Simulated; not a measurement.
# Short-range order in amorphous C₅Ge₈Sb₈Te₂₀

Amorphous C₅Ge₈Sb₈Te₂₀ at 6.09 g/cm³. 82 atoms were held at 1600 K for 0.7 ps with the machine-learned potential MACE-MP-0b2 and cooled to 300 K within 2.7 ps, which gives the atoms little time to settle. After that cell and atoms were relaxed with PBE+D3(BJ), which took the density from 5.30 to 6.09 g/cm³. g(r) compares the number of pairs at each distance with that of a uniform spread of atoms; distances are smeared by 0.05 Å. Other pairs aren't drawn.

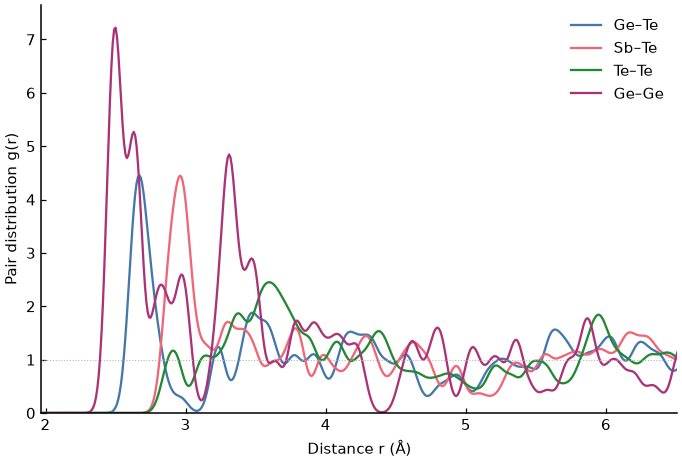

g(r) of Ge–Te peaks at 2.7 Å. Counted to 3.1 Å, a Ge atom has 1.5 Te neighbours on average. g(r) of Sb–Te peaks at 3.0 Å. The first shell has no sharp end: counted to 3.6 Å, a Sb atom has 3.4 Te neighbours on average, and 0.1 Å less or more makes that 3.2 or 3.7. The curves end at 6.5 Å, half the width of the periodic box.

Unless a measurement is named, the values are calculated.

Run time: 41 min on 4 threads of Arm Neoverse V1, shared host (cell relaxation, PBE+D3(BJ), Ge8Sb8Te20C5, 82 atoms, k-mesh 1×1×1, cutoff 420 eV).
